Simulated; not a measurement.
# H-type WS2 bilayer (3R stacking) in a perpendicular field

Wanted: the out-of-plane response of the H-type WS2 bilayer (3R stacking). A positive field points along +c.

Calculated with an electronic-structure code; plane-wave DFT, RPBE-D3(BJ), built-in PAW (set soft_1); PAW set soft_1, in the first sound run; inputs show where later runs differ.

## (1) The starting structure

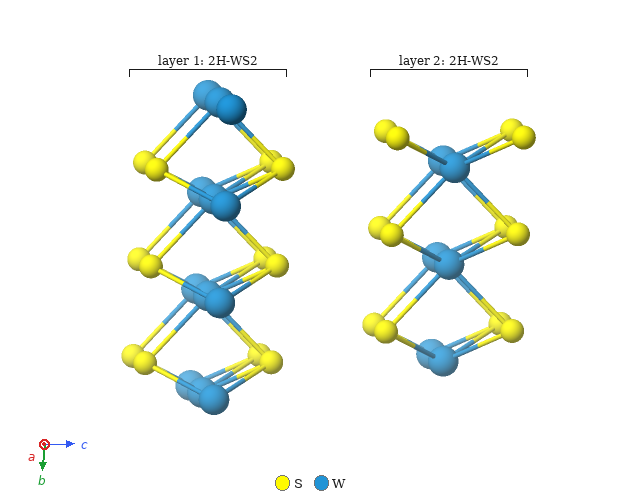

The starting structure, seen from the side, with the c axis across the page (sulfur yellow, tungsten blue). 2×3×1 cells are drawn. Bonds to atoms that aren't drawn are left out. Some periodic images of atoms are drawn too.

The cell holds 6 atoms: 4 S and 2 W. Cell: a = 3.180 Å, b = 3.180 Å, c = 50.951 Å, α = 90.0°, β = 90.0°, γ = 120.0°. Regions: layer 1: 2H-WS2, 3 atoms (2 S and 1 W); layer 2: 2H-WS2, 3 atoms (2 S and 1 W). Vacuum lies along c.

## (2) Relaxation

The starting cell is a guess, so the in-plane lattice and the atoms are relaxed first, with the slab cut off from its images along the normal.

File input.yaml:

```yaml
crystal:
  lattice:
    - [3.18, 0.0, 0.0]
    - [-1.59, 2.753960784, 0.0]
    - [0.0, 0.0, 50.9512404664]
  atoms:
    - { symbol: S, position: [0.3333333333, 0.6666666667, 0.4023454544] }
    - { symbol: W, position: [0.0, 0.0, 0.4364527716] }
    - { symbol: S, position: [0.3333333333, 0.6666666667, 0.4705600887] }
    - { symbol: S, position: [0.6666666667, 0.3333333333, 0.5294399113] }
    - { symbol: W, position: [0.3333333333, 0.6666666667, 0.5635472284] }
    - { symbol: S, position: [0.6666666667, 0.3333333333, 0.5976545456] }
  periodic: [true, true, false]
kpoints:
  mp_grid: { grid: [12, 12, 1] }
hamiltonian:
  xc: rpbe
  dispersion: d3bj
  pseudopotentials: { kind: paw, paw: { folder: soft_1 } }
scf:
  occupations: { method: fermi_dirac, width: 0.05 }
  convergence: { dr2_threshold: 1.0e-09 }
relax:
  f_tol: 0.004
  max_steps: 90
  cell: {}
output:
  write_potential: true
  write_density: true
  volumetric_format: npy
```

Started as:

```console
$ dft run input.yaml --threads 4 --pin off --max-ram 6144MiB --backend cpu --events-out ev --progress --plain --runs-dir out
```

Numbers of over 12 decimals in the logs are rounded to 6 here.

Log:

```text
Warning: relax.cell: scf.convergence.dr2_threshold = 1e-9 eV is looser than the 1.50734076334e-10 eV advised for a relaxation that steers and ends on the stress (1e-10 eV for each atom of the cell: 6, times the square of relax.cell.stress_2d_tol = 0.05 N/m over 20.0 Å (the atoms' height at the walk's start and 5 Å past either face), 2.506e-2 GPa, over a crystal's default 0.05). What an SCF threshold leaves in a stress goes as its square root, and in the free energy as the threshold itself, and one threshold admits the most on a small cell: [figures from the program's tests cut] Set scf.convergence.dr2_threshold to 1.50734076334e-10 eV or tighter. [rest of the remark cut]
Engine: dft, x86_64-unknown-linux-gnu
Pseudopotentials: kind: paw
Pseudopotential: S, paw, valence charge 6, recommended cutoff 420 eV (normal), soft_1/S.paw
Pseudopotential: W, paw, valence charge 14, recommended cutoff 420 eV (normal), soft_1/W.paw
Functional definition: RPBE
  parameter kappa = 0.804
  parameter beta = 0.066725
  exchange = rpbe_x(kappa = kappa, mu = beta*pi^2/3)
  correlation = pbe_c(beta = beta)
Crystal: 6 atoms, lattice volume = 446.210 Å³
Basis set: ecut = 420 eV, 8763 PW (Γ), exchange–correlation on 48×48×720 points (8 copies of the dense FFT grid, shifted against one another)
Bands: 32, of which v1, the nominal top of the filled ones, is band 26 counted from 1 (25 counted from 0)
Symmetry: 6 space group operations
Space group: P3m1 (ITA 156), of the structure as read, at distance tolerance 7.6e-5 Å
k-points: 19 of 144 (time reversal used)
Non-local potential: S, projectors of the file, l = 0: 2, l = 1: 2, l = 2: 1
Non-local potential: W, projectors of the file, l = 0: 3, l = 1: 2, l = 2: 2, l = 3: 1
PAW form: soft (Blöchl's): semilocal exchange-correlation on the pseudo side does not see the compensation charge
PAW frozen core: S, regenerated for the run's functional, and the local potential with it (the file was generated under x = pbe(κ = 0.804, μ = 0.219515), c = pbe(β = 0.066725))
PAW frozen core: W, regenerated for the run's functional, and the local potential with it (the file was generated under x = pbe(κ = 0.804, μ = 0.219515), c = pbe(β = 0.066725))
PAW one-centre angular grid: S, 110 points (default); XC on 64 Gauss nodes
PAW one-centre angular grid: W, 590 points (default); XC on 64 Gauss nodes
Initial density: superposition of atomic densities (neutral atoms: chi_scale 0, normalization atom)
Initial wavefunctions: pseudopotential atomic-orbital guess
Functional: x = rpbe, c = pbe(β = 0.066725)
SCF iter   1: F=—  HF=-24435.619449 eV  |F-HF|=—  |Δ(HF+E_count)|=         —  Δρ=2.35e-2  dr2=3.10e0  ethr=3.10e-3  ⟨swp⟩=14.6  Hψ=4638  notcnv=0
preconditioner: auto → Resta (q_TF=auto, 1.907 Å⁻¹)  ε∞=2.7  [insulator: Δε(μ)=1.253 eV  Ē_g=8.104 eV  σ=0.050 eV  W_gap=1.00  n_scr=30 (ndim 8)  ℏωp=10.5 eV  f_vac=0.727  D(μ)=0.00/eV (n_scr^D=0)  ε∞_Penn≈2.7  vacuum switching on, ρ_ref=4.8e-3 e/Å³]
SCF iter   2: F=—  HF=-24435.056741 eV  |F-HF|=—  |Δ(HF+E_count)|=   5.63e-1  Δρ=1.13e-2  dr2=1.74e0  ethr=3.10e-3  ⟨swp⟩=4.7  Hψ=1723  notcnv=0  defer=17
SCF iter   3: F=—  HF=-24434.889624 eV  |F-HF|=—  |Δ(HF+E_count)|=   1.67e-1  Δρ=8.36e-3  dr2=4.61e-1  ethr=3.10e-3  ⟨swp⟩=3.4  Hψ=1167  notcnv=0  defer=18
SCF iter   4: F=—  HF=-24434.837329 eV  |F-HF|=—  |Δ(HF+E_count)|=   5.23e-2  Δρ=3.87e-3  dr2=9.34e-2  ethr=8.87e-4  ⟨swp⟩=2.5  Hψ=996  notcnv=0  defer=18
SCF iter   5: F=—  HF=-24434.833743 eV  |F-HF|=—  |Δ(HF+E_count)|=   3.59e-3  Δρ=8.91e-4  dr2=2.47e-2  ethr=1.80e-4  ⟨swp⟩=4.2  Hψ=1436  notcnv=0  defer=20
SCF iter   6: F=—  HF=-24434.833209 eV  |F-HF|=—  |Δ(HF+E_count)|=   5.34e-4  Δρ=6.31e-4  dr2=2.69e-3  ethr=4.75e-5  ⟨swp⟩=2.7  Hψ=941  notcnv=0  defer=18
SCF iter   7: F=—  HF=-24434.832997 eV  |F-HF|=—  |Δ(HF+E_count)|=   2.12e-4  Δρ=1.97e-4  dr2=3.11e-4  ethr=5.17e-6  ⟨swp⟩=3.9  Hψ=1509  notcnv=0  defer=18
SCF iter   8: F=—  HF=-24434.833047 eV  |F-HF|=—  |Δ(HF+E_count)|=   4.98e-5  Δρ=1.39e-4  dr2=5.68e-4  ethr=5.97e-7  ⟨swp⟩=3.1  Hψ=1094  notcnv=0  defer=18
SCF iter   9: F=—  HF=-24434.833000 eV  |F-HF|=—  |Δ(HF+E_count)|=   4.68e-5  Δρ=5.59e-5  dr2=2.07e-5  ethr=5.97e-7  ⟨swp⟩=2.5  Hψ=849  notcnv=0  defer=18
SCF iter  10: F=—  HF=-24434.833004 eV  |F-HF|=—  |Δ(HF+E_count)|=   4.25e-6  Δρ=2.71e-5  dr2=9.44e-6  ethr=3.98e-8  ⟨swp⟩=3.2  Hψ=1321  notcnv=0  defer=18
SCF iter  11: F=—  HF=-24434.833007 eV  |F-HF|=—  |Δ(HF+E_count)|=   3.09e-6  Δρ=1.30e-5  dr2=1.35e-6  ethr=1.82e-8  ⟨swp⟩=3.1  Hψ=1045  notcnv=0  defer=18
SCF iter  12: F=—  HF=-24434.832889 eV  |F-HF|=—  |Δ(HF+E_count)|=   1.18e-4  Δρ=5.13e-6  dr2=2.63e-7  ethr=2.61e-9  ⟨swp⟩=3.4  Hψ=1302  notcnv=0  defer=18
SCF iter  13: F=—  HF=-24434.832889 eV  |F-HF|=—  |Δ(HF+E_count)|=   1.08e-7  Δρ=3.75e-6  dr2=1.25e-7  ethr=5.05e-10  ⟨swp⟩=2.9  Hψ=1118  notcnv=0  defer=18
SCF iter  14: F=—  HF=-24434.832889 eV  |F-HF|=—  |Δ(HF+E_count)|=   1.15e-8  Δρ=1.05e-6  dr2=2.61e-8  ethr=2.40e-10  ⟨swp⟩=3.1  Hψ=1209  notcnv=0  defer=18
SCF iter  15: F=—  HF=-24434.832889 eV  |F-HF|=—  |Δ(HF+E_count)|=   6.84e-9  Δρ=1.06e-6  dr2=4.48e-8  ethr=5.02e-11  ⟨swp⟩=3.4  Hψ=1237  notcnv=0  defer=18
SCF iter  16: F=—  HF=-24434.832889 eV  |F-HF|=—  |Δ(HF+E_count)|=   1.04e-9  Δρ=5.79e-7  dr2=1.13e-8  ethr=5.02e-11  ⟨swp⟩=2.1  Hψ=728  notcnv=0  defer=18
SCF iter  17: F=-24434.832889 eV  HF=-24434.832889 eV  |F-HF|=2.15e-10  |Δ(HF+E_count)|=  5.46e-11  Δρ=1.37e-7  dr2=4.79e-10  ethr=1.92e-12  ⟨swp⟩=11.6  Hψ=5742  notcnv=0
SCF 1 converged in 17 iterations: F = -24434.832889 eV  dr2 = 4.79e-10
  greatest PAW one-centre occupation: 0.999 electrons in one spin orbital (limit 2), on the W atom at site 4 (counted from 0), in its partial waves of l = 0
relax step   1: F+E_penalty+E_count = -24434.83288931 eV  Δ(F+E_penalty+E_count) = +0.000e0 eV  max|allowed force component| = 3.317e0 eV/Å  Δτ_max = 0.0000 Å  P = -31.434 N/m  Ω = 446.210 Å³  fix = [c, alpha, beta]  reactions: c -0.000 N/m  (17 SCF iters, accepted)
Crystal: 6 atoms, lattice volume = 426.709 Å³
Basis set: ecut = 420 eV, 8295 PW (Γ), exchange–correlation on 48×48×720 points (8 copies of the dense FFT grid, shifted against one another)
Initial density: handed on by an earlier stage of this run
Initial wavefunctions: those handed on with the density
iter 1 solved again at ethr=1.47e-3 eV; its pass at ethr=3.10e-3 eV (dr2=7.64e-1 eV) is discarded
SCF iter   1: F=—  HF=-24436.708642 eV  |F-HF|=—  |Δ(HF+E_count)|=         —  Δρ=9.33e-3  dr2=7.88e-1  ethr=1.47e-3  ⟨swp⟩=1.7  Hψ=5626  notcnv=0
[...]
SCF iter  13: F=—  HF=-24436.816650 eV  |F-HF|=—  |Δ(HF+E_count)|=   2.26e-9  Δρ=4.49e-7  dr2=5.74e-9  ethr=2.25e-11  ⟨swp⟩=3.1  Hψ=1125  notcnv=0  defer=20
SCF iter  14: F=—  HF=-24436.816650 eV  |F-HF|=—  |Δ(HF+E_count)|=  2.80e-10  Δρ=2.16e-7  dr2=1.19e-9  ethr=1.10e-11  ⟨swp⟩=2.2  Hψ=803  notcnv=0  defer=20
SCF iter  15: F=-24436.816650 eV  HF=-24436.816650 eV  |F-HF|=2.62e-10  |Δ(HF+E_count)|=  1.42e-10  Δρ=6.78e-8  dr2=1.47e-10  ethr=1.92e-12  ⟨swp⟩=13.1  Hψ=5237  notcnv=0
SCF 3 converged in 15 iterations: F = -24436.816650 eV  dr2 = 1.47e-10
relax step   3: F+E_penalty+E_count = -24436.81664957 eV  Δ(F+E_penalty+E_count) = -2.476e-1 eV  max|allowed force component| = 1.867e-1 eV/Å  Δτ_max = 0.1930 Å  P = +4.846 N/m  Ω = 392.138 Å³  energy of the carried Pulay correction = +3.539e-3 eV  fix = [c, alpha, beta]  reactions: c +0.000 N/m  (15 SCF iters, accepted)
[...]
relax step   4: F+E_penalty+E_count = -24436.94564141 eV  Δ(F+E_penalty+E_count) = -1.290e-1 eV  max|allowed force component| = 1.764e-1 eV/Å  Δτ_max = 0.1928 Å  P = +0.305 N/m  Ω = 399.612 Å³  energy of the carried Pulay correction = +3.023e-3 eV  fix = [c, alpha, beta]  reactions: c +0.000 N/m  (14 SCF iters, accepted)
[...]
relax step   5: F+E_penalty+E_count = -24436.98662635 eV  Δ(F+E_penalty+E_count) = -4.098e-2 eV  max|allowed force component| = 2.495e-1 eV/Å  Δτ_max = 0.1958 Å  P = +0.914 N/m  Ω = 400.073 Å³  energy of the carried Pulay correction = +2.991e-3 eV  fix = [c, alpha, beta]  reactions: c +0.000 N/m  (15 SCF iters, accepted)
[...]
relax step   6: F+E_penalty+E_count = -24436.99368081 eV  Δ(F+E_penalty+E_count) = -7.054e-3 eV  max|allowed force component| = 6.550e-2 eV/Å  Δτ_max = 0.0492 Å  P = +0.073 N/m  Ω = 402.159 Å³  energy of the carried Pulay correction = +2.849e-3 eV  fix = [c, alpha, beta]  reactions: c +0.000 N/m  (12 SCF iters, accepted)
[...]
relax step   7: F+E_penalty+E_count = -24436.99393277 eV  Δ(F+E_penalty+E_count) = -2.520e-4 eV  max|allowed force component| = 6.502e-3 eV/Å  Δτ_max = 0.0071 Å  P = -0.014 N/m  Ω = 402.111 Å³  energy of the carried Pulay correction = +2.852e-3 eV  fix = [c, alpha, beta]  reactions: c -0.000 N/m  (10 SCF iters, accepted)
[...]
relax step   8: F+E_penalty+E_count = -24436.99393545 eV  Δ(F+E_penalty+E_count) = -2.681e-6 eV  max|allowed force component| = 5.940e-4 eV/Å  Δτ_max = 0.0007 Å  P = -0.000 N/m  Ω = 402.096 Å³  energy of the carried Pulay correction = +2.853e-3 eV  fix = [c, alpha, beta]  reactions: c -0.000 N/m  (8 SCF iters, accepted)
Initial wavefunctions: pseudopotential atomic-orbital guess (no wavefunctions were taken with the density)
iter 1 solved again at ethr=5.92e-7 eV; its pass at ethr=3.10e-3 eV (dr2=3.08e-4 eV) is discarded
SCF iter   1: F=—  HF=-24436.991122 eV  |F-HF|=—  |Δ(HF+E_count)|=         —  Δρ=7.95e-5  dr2=3.30e-6  ethr=5.92e-7  ⟨swp⟩=6.9  Hψ=8543  notcnv=0
SCF iter   2: F=—  HF=-24436.991189 eV  |F-HF|=—  |Δ(HF+E_count)|=   6.72e-5  Δρ=4.05e-5  dr2=9.01e-7  ethr=6.34e-9  ⟨swp⟩=3.9  Hψ=1674  notcnv=0
SCF iter   3: F=—  HF=-24436.991191 eV  |F-HF|=—  |Δ(HF+E_count)|=   1.85e-6  Δρ=9.55e-6  dr2=1.26e-6  ethr=1.73e-9  ⟨swp⟩=3.1  Hψ=1375  notcnv=0
SCF iter   4: F=—  HF=-24436.991191 eV  |F-HF|=—  |Δ(HF+E_count)|=   1.65e-7  Δρ=2.72e-6  dr2=3.88e-8  ethr=1.73e-9  ⟨swp⟩=2.5  Hψ=920  notcnv=0
SCF iter   5: F=—  HF=-24436.991191 eV  |F-HF|=—  |Δ(HF+E_count)|=   1.28e-8  Δρ=1.69e-6  dr2=3.18e-8  ethr=7.46e-11  ⟨swp⟩=3.9  Hψ=1608  notcnv=0
SCF iter   6: F=—  HF=-24436.991191 eV  |F-HF|=—  |Δ(HF+E_count)|=  5.24e-10  Δρ=8.01e-7  dr2=4.31e-9  ethr=6.12e-11  ⟨swp⟩=1.9  Hψ=660  notcnv=0
SCF iter   7: F=—  HF=-24436.991191 eV  |F-HF|=—  |Δ(HF+E_count)|=   1.05e-9  Δρ=3.84e-7  dr2=5.08e-9  ethr=8.30e-12  ⟨swp⟩=3.5  Hψ=1328  notcnv=0
SCF iter   8: F=-24436.991191 eV  HF=-24436.991191 eV  |F-HF|=3.75e-10  |Δ(HF+E_count)|=  3.60e-10  Δρ=1.66e-7  dr2=2.67e-10  ethr=1.92e-12  ⟨swp⟩=15.6  Hψ=5989  notcnv=0
SCF 9 converged in 8 iterations: F = -24436.991191 eV  dr2 = 2.67e-10
relax step   9: F+E_penalty+E_count = -24436.99119063 eV  Δ(F+E_penalty+E_count) = +2.745e-3 eV  max|allowed force component| = 8.307e-4 eV/Å  Δτ_max = 0.0000 Å  P = -0.017 N/m  Ω = 402.096 Å³  fix = [c, alpha, beta]  reactions: c -0.000 N/m  stress off target by 1.67e-2 N/m on what of the cell is left free  SCF on the basis re-selected at this cell (its energy is not comparable with the rows above)  (8 SCF iters)
basis re-selected at this cell: Δ(F+E_penalty+E_count) = +2.745e-3 eV, ΔP = -0.016 N/m vs the last step (what re-selecting the basis moved, of the pressure what is left beyond the Pulay correction that the steps carried, after the strain that the cell walked since its last selection, with what the two solves' SCF thresholds leave and, on support functions, any second-order correction that the steps lacked; it is no m [...]
SCF converged after 8 iterations
Free energy (F): -24436.991191 eV
Harris-Foulkes:  -24436.991191 eV  (|F-HF|=3.75e-10)
Internal energy: -24436.991177 eV  (E = F + TS)
E sigma→0 (E₀):  -24436.991184 eV
Entropy (-TS):   -0.000013 eV (-0.002 meV/atom)
Fermi energy:    -4.285975 eV
--- Per-component energies (eV) ---
  E_band       = -1240.243820
  E_kinetic    = 1286.158479
  E_local      = -289464.227100  (includes V_loc(G=0)·N_el)
  E_nonlocal   = 85.003521
  E_hartree    = 144008.469074
  E_xc         = -899.623242
  E_vxc        = -803.238570  (∫ρ·V_xc dr)
  E_paw        = -19628.434155  (= ΣΔE_a)
  E_vpaw       = -360.875920  (= ΣTr[D̂ρ^β])
  E_aug_tail   = 0.000301  (compensation charges beyond the density's cutoff)
  E_ewald      = 140189.878573
  E_disp       = -14.035176  (pairwise vdW)
  E_core_change = -0.181452  (= ΣΔE_core)
  E_smearing   = -0.000013  (= −TS)
  E_closure    = -0.000000  (closes the sum)
  Σ components = -24436.991191   (vs F -24436.991191, Δ=0.00e0)
--- Forces (eV/Å), atoms counted from 1 ---
  atom   1  S      0.00000000     0.00000000    -0.00019943
  atom   2  W      0.00000000     0.00000000    -0.00056710
  atom   3  S      0.00000000     0.00000000     0.00083113
  atom   4  S      0.00000000    -0.00000000    -0.00074183
  atom   5  W      0.00000000     0.00000000     0.00007358
  atom   6  S      0.00000000    -0.00000000     0.00060594
  max |Σ_I F_I| component: 2.30e-6 eV/Å
--- 2D stress c σ (N/m, compression-positive) ---
       -0.016735      -0.000000      -0.000000
        0.000000      -0.016735       0.000000
       -0.000000       0.000000      -0.000000
  P = ½ c Tr σ = -0.0167 N/m
--- Band table (eV; the first three rows and the last of 19) ---
  k-point 0: bands = [... 22 lower, -6.6592, -6.6592, -6.3573, -4.6288, -2.4797, -2.4797, -2.2064, -2.2064, ... 2 higher]
  k-point 1: bands = [... 22 lower, -6.8397, -6.6386, -6.3190, -4.9412, -2.5502, -2.5428, -2.3783, -2.2906, ... 2 higher]
  k-point 2: bands = [... 22 lower, -7.1508, -6.7387, -6.3781, -5.7181, -3.1791, -2.7846, -2.7427, -2.3040, ... 2 higher]
  k-point 18: bands = [... 22 lower, -8.3950, -7.9153, -5.5722, -5.3308, -2.9692, -2.8259, -2.6434, -2.4077, ... 2 higher]
  the weakly bound empty levels are not read free of the cell's end (no_gap_told)
--- Relaxed structure (8 steps of the walk, 8 accepted, 1 SCFs on fresh bases) ---
  F+E_penalty+E_count = -24436.99119063 eV   max|allowed force component| = 8.307e-4 eV/Å   (the final SCF, on the basis selected at the relaxed cell)
  cell:  # Å, volume = 402.0961 Å³
    - [3.018716, -5.968717258690204e-18, 0]
    - [-1.509358, 2.614285, 0]
    - [0, 0, 50.9512404664]
  atoms:
    - { symbol: S, position: [0.333333, 0.666667, 0.414215] }
    - { symbol: W, position: [8.720616241437512e-18, -2.4671622769088904e-17, 0.445635] }
    - { symbol: S, position: [0.333333, 0.666667, 0.476859] }
    - { symbol: S, position: [0.666667, 0.333333, 0.523089] }
    - { symbol: W, position: [0.333333, 0.666667, 0.554414] }
    - { symbol: S, position: [0.666667, 0.333333, 0.585787] }
```

Wall time 3.4 min (4 threads of AMD EPYC 7571, shared host); peak memory 0.91 GiB; 13 min of CPU time.

Relaxation path:

```tsv
step	energy less that of the first step (eV)	largest force component (eV/Å)	volume (Å³)
1	0.0000	3.3172	446.21
2	-1.7362	0.4845	426.71
3	-1.9838	0.1867	392.14
4	-2.1128	0.1764	399.61
5	-2.1537	0.2495	400.07
6	-2.1608	0.0655	402.16
7	-2.1610	0.0065	402.11
8	-2.1610	0.0006	402.10
9*	-2.1583	0.0008	402.10
```

Relaxation steps marked * repeat the geometry before them on a plane-wave basis chosen anew for their cell, so energy and pressure can jump there.

Forces are held to the 6 operations that the run works with; a distortion that breaks them can't arise in this run.

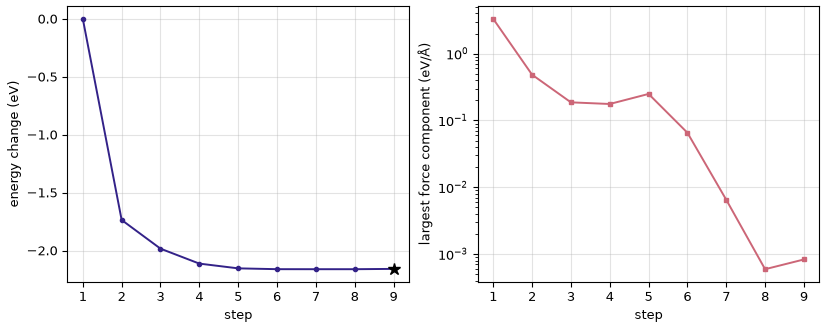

Energy and largest force along the relaxation. Stars mark steps on a basis chosen anew.

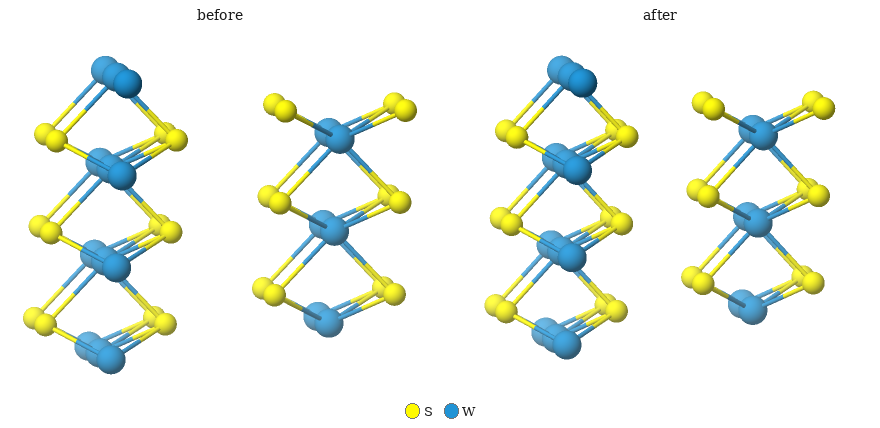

The structure before and after the relaxation, drawn at the same scale. Bonds to atoms that aren't drawn are left out.

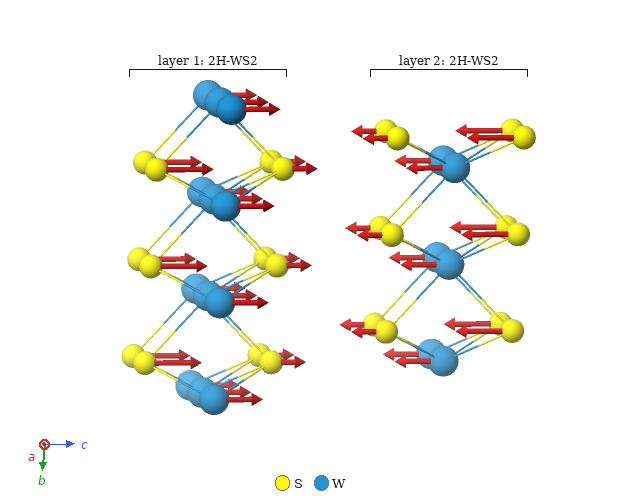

Displacements in the relaxation, exaggerated, measured against the changing cell; the longest in the cell stands for 0.60 Å. Bonds to atoms that aren't drawn are left out. 2×3×1 cells are drawn. Some periodic images of atoms are drawn too.

```tsv
cell as run	before	after	change
a (Å)	3.180	3.019	-5.1 %
b (Å)	3.180	3.019	-5.1 %
```

The atoms that moved most (Å, along periodic axes as changes of fractional coordinates times the final cell, across vacuum about the mean position):

```tsv
atom	dx	dy	dz	length
S1	0.000	0.000	0.605	0.605
S6	0.000	0.000	-0.605	0.605
W2	0.000	0.000	0.468	0.468
W5	0.000	0.000	-0.465	0.465
S4	0.000	0.000	-0.324	0.324
S3	0.000	0.000	0.321	0.321
```

Final coordinates:

```xyz
6
Lattice="3.0187 0.0000 0.0000 -1.5094 2.6143 0.0000 0.0000 0.0000 50.9512" Properties=species:S:1:pos:R:3
S     0.0000    1.7429   21.1048
W     0.0000    0.0000   22.7057
S     0.0000    1.7429   24.2965
S     1.5094    0.8714   26.6521
W     0.0000    1.7429   28.2481
S     1.5094    0.8714   29.8466
```

The lattice constant a goes from 3.180 to 3.019 Å.

[end of part 1 of 4]

[Logs are printed without paths, hosts, clocks, repeated set-up lines and the standing remarks that a program may print on its own settings, such as how far it seeks lower states.]

[Hosts, paths, dates, database ids (printed as entryN), source tags and the programs' standing remarks are cut or masked in the printed files.]

[Maps of the electrostatic potential energy from the program leave out the sawtooth potential of an applied field or a dipole correction, so their vacuum need not be flat; planar profiles and work functions include it.]
